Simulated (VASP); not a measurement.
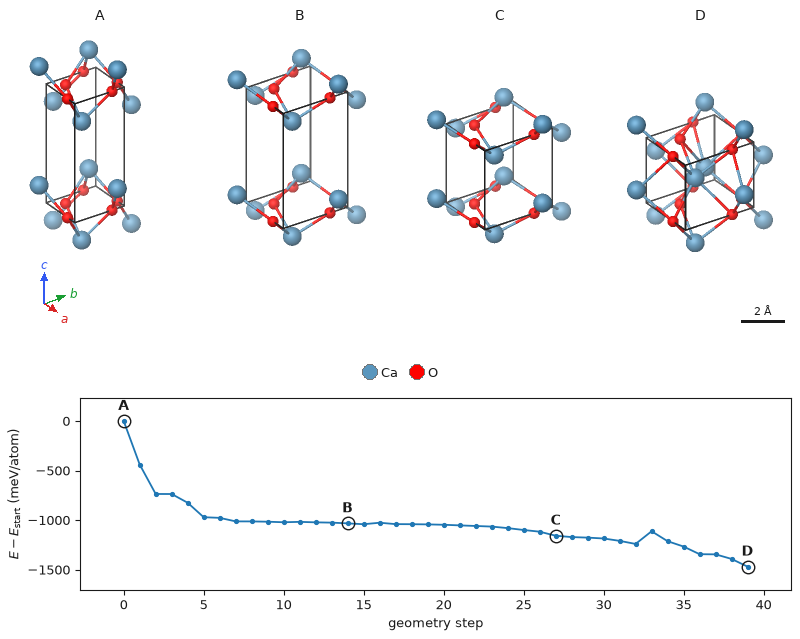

Frames of a relaxation of crystalline Ca2O3 (a generated structure, set up in P321), marked on the history of the run. The picture is a ball-and-stick view of the cell of the calculation, seen slightly off an axis.

The run lets cell and atoms move.

Level of theory: Kohn-Sham DFT of a periodic cell, PBE, VASP PAW PBE potentials, recommended (VASP).

Input file:
```
PREC = Accurate
ENCUT = 600
EDIFF = 1E-6
ISMEAR = 0
SIGMA = 0.05
LREAL = F
LASPH = T
NELM = 80
ALGO = Fast
ISIF = 3
LWAVE = F
LCHARG = F
GGA = PE
IBRION = 2
NSW = 40
EDIFFG = -0.01
```

Run as
```bash
cat potpaw_PBE.64/Ca_sv/POTCAR potpaw_PBE.64/O/POTCAR > POTCAR
mpirun -np 1 vasp_std > vasp.out
```

**Describe the path.**

The relaxation stopped without meeting its thresholds, so the last structure isn't shown to be converged. After 39 geometry steps the energy has fallen by 1469 meV per atom. Largest force component: 5.3 eV/Å at the start, 0.59 eV/Å at the end. Pressure: 47.99 GPa at the start and −3.24 GPa at the end. The largest moves relative to the cell, 0.64 Å, are those of Ca atoms. By element the largest moves are Ca 0.64 Å, O 0.34 Å. The drawn cell changes as follows: a = b 3.716 → 5.114 Å (+37.6 %), c 5.787 → 3.164 Å (−45.3 %); the volume changes by +3.6 %. Some distances before and after: Ca–Ca 5.787 → 3.164 Å, Ca–O 4.566 → 2.462 Å, O–O 1.609 → 2.796 Å, Ca–Ca 3.602 → 2.968 Å. New bonds form: Ca–O (4.57 → 2.46 Å). Bond angles that change, for instance: O–Ca–O 74.7° → 84.1°, Ca–O–Ca 125.4° → 130.8°. The space group stays P321 (No. 150). From step 0 to 14: Ca atoms move most (0.25 Å), volume +62.7 %, energy −1032 meV per atom. From step 14 to 27: Ca atoms move most (0.22 Å), volume −25.2 %, energy −125 meV per atom. From step 27 to 39: Ca atoms move most (0.60 Å), volume −14.8 %, energy −312 meV per atom.

| step | E − E(0), meV/atom | largest force component, eV/Å | pressure, GPa | volume, Å³/atom |
| --- | --- | --- | --- | --- |
| 0 | 0.00 | 5.3252 | 47.99 | 13.839 |
| 1 | -438.79 | 4.0996 | -10.41 | 23.883 |
| 2 | -735.55 | 2.0975 | 1.43 | 18.487 |
| 3 | -735.94 | 2.0291 | 1.84 | 18.386 |
| 4 | -824.21 | 1.4881 | 2.17 | 19.198 |
| 5 | -969.92 | 0.6683 | 4.88 | 21.669 |
| 6 | -976.36 | 1.4012 | 5.74 | 22.533 |
| 7 | -1012.01 | 0.4866 | 0.36 | 24.291 |
| 8 | -1012.28 | 0.4097 | -0.09 | 24.461 |
| 9 | -1015.29 | 0.3443 | -0.17 | 24.288 |
| 10 | -1020.78 | 0.1606 | -0.31 | 23.773 |
| 12 | -1021.67 | 0.0815 | -0.34 | 23.467 |
| 13 | -1024.58 | 0.0413 | -0.11 | 23.228 |
| 15 | -1040.59 | 0.6075 | 2.27 | 21.061 |
| 16 | -1025.53 | 1.4327 | 6.87 | 18.122 |
| 18 | -1040.33 | 0.8534 | 3.37 | 20.370 |
| 19 | -1042.35 | 0.8306 | 3.20 | 20.276 |
| 21 | -1052.23 | 0.7241 | 2.20 | 19.696 |
| 22 | -1058.33 | 1.0654 | 0.94 | 18.877 |
| 24 | -1079.75 | 0.9317 | -1.23 | 18.692 |
| 25 | -1098.71 | 0.7926 | -4.31 | 18.371 |
| 27 | -1156.58 | 1.3156 | -0.50 | 16.835 |
| 28 | -1170.21 | 2.9100 | 9.96 | 14.620 |
| 30 | -1184.43 | 2.5530 | 7.10 | 15.011 |
| 31 | -1208.46 | 2.6976 | 8.24 | 14.573 |
| 33 | -1111.63 | 2.8018 | 30.52 | 11.961 |
| 34 | -1211.83 | 3.2347 | 15.60 | 13.358 |
| 36 | -1342.90 | 1.4708 | 10.20 | 13.108 |
| 37 | -1344.48 | 1.1831 | 10.17 | 13.061 |
| 39 | -1468.77 | 0.5903 | -3.24 | 14.336 |

The PBE cell relaxation behind this (5 atoms in its input) lasted 44 min of wall time on one MPI rank of AMD EPYC 9R45 (Zen 5). The host was shared with other jobs, which can slow a run.
